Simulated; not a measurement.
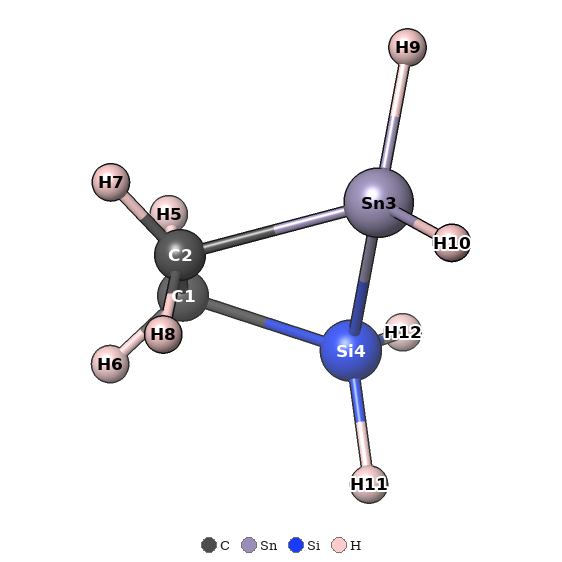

Depth is shown by fading: the farther an atom, the more it takes the colour of the background. The geometry was computed by an optimisation with PBE-D4/def2-SVP. No frequency run is at hand to confirm it as a minimum.

How is the 4-membered ring C1–C2–Sn3–Si4 puckered?

It is puckered (butterfly). The Cremer–Pople amplitude Q is 0.37 Å.

Give the torsion angles round the ring, beginning with the bond from its second to its third atom.

−21°, 17°, −24°, 28°.

Time and hardware: the calculation behind this (12 atoms in its input) took 19 s (wall time) on 4 threads of Arm Neoverse V1. The host was shared, so the time is rough. The program was a development build.
